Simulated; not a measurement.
# States layer by layer in Ba/Ta(110)

The density of states of Ba/Ta(110), projected onto the atoms of each layer (PBE, 6 × 6 k-points in the plane). Symbols along the top name the layers, the dashed line is the Fermi level. The brightest or darkest 1 % of values share one colour.

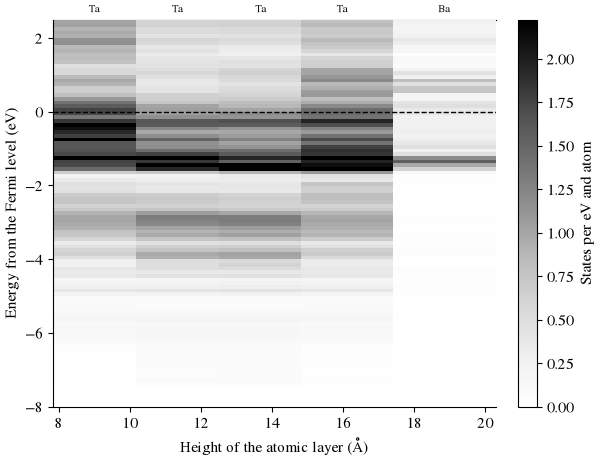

The filled Ba states in this window gather around −1.2 eV: 76 % of them lie within 0.75 eV of it. Within 1 eV of the Fermi level the Ta layer at 9.0 Å has the most states, 1.46 per eV and atom, and the Ba layer at 18.9 Å (one atom a cell, where full layers have four) the fewest, 0.40. There is one Ba atom to 31.0 Å² of surface. Ba sits on the upper face alone, in hollows; whether it would rather sit elsewhere isn't told here. The lower face is bare. Only some of the empty bands were computed, so the map stops below the last of them and may lack states near its top. Spin–orbit coupling is left out.

Measured cost: 5.4 min on 8 threads of Arm Neoverse V2, shared host (relaxation of atoms and DOS, PBE, BaTa16, 17 atoms, k-mesh 6×6×1, cutoff 420 eV).
